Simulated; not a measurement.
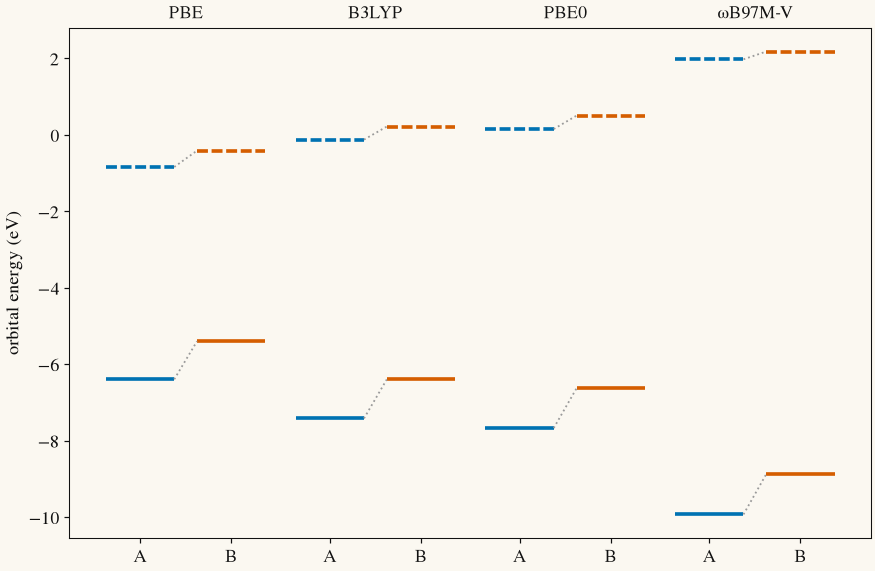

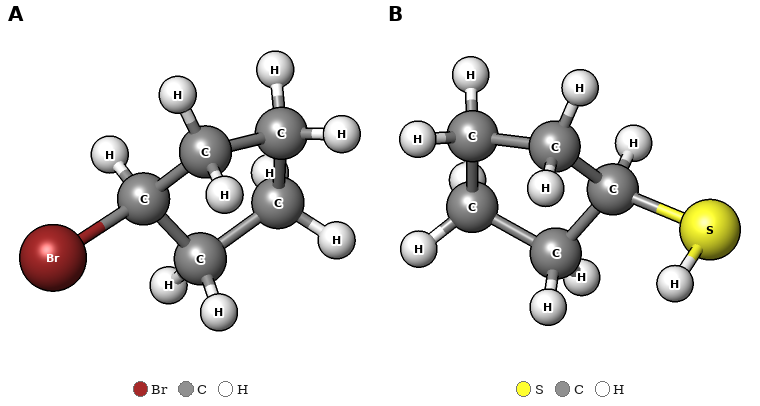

One change: A, C₅H₉Br (SMILES BrC1CCCC1), becomes B, C₅H₁₀S (SMILES SC1CCCC1). Br on C is replaced by SH. HOMO (solid) and LUMO (dashed) computed in def2-TZVPP at PBE0-D4/def2-TZVP geometries, both minima by their frequencies, gas phase. Empty levels above zero depend strongly on the basis.

**What does the change do to HOMO and LUMO?**

PBE: the HOMO rises by 1.00 eV, the LUMO rises by 0.43 eV, and the separation goes from 5.56 to 4.99 eV. B3LYP: the HOMO rises by 1.02 eV, the LUMO rises by 0.34 eV, and the separation goes from 7.29 to 6.62 eV. PBE0: the HOMO rises by 1.04 eV, the LUMO rises by 0.35 eV, and the separation goes from 7.82 to 7.13 eV. ωB97M-V: the HOMO rises by 1.06 eV, the LUMO rises by 0.20 eV, and the separation goes from 11.91 to 11.05 eV.

**Do the functionals agree on the effect?**

They agree on the direction for both levels; the HOMO shift lies between 1.00 and 1.06 eV and the LUMO shift between 0.20 and 0.43 eV, while the separations themselves differ by up to 6.4 eV between functionals.

Caveats: one conformer of each flexible molecule.
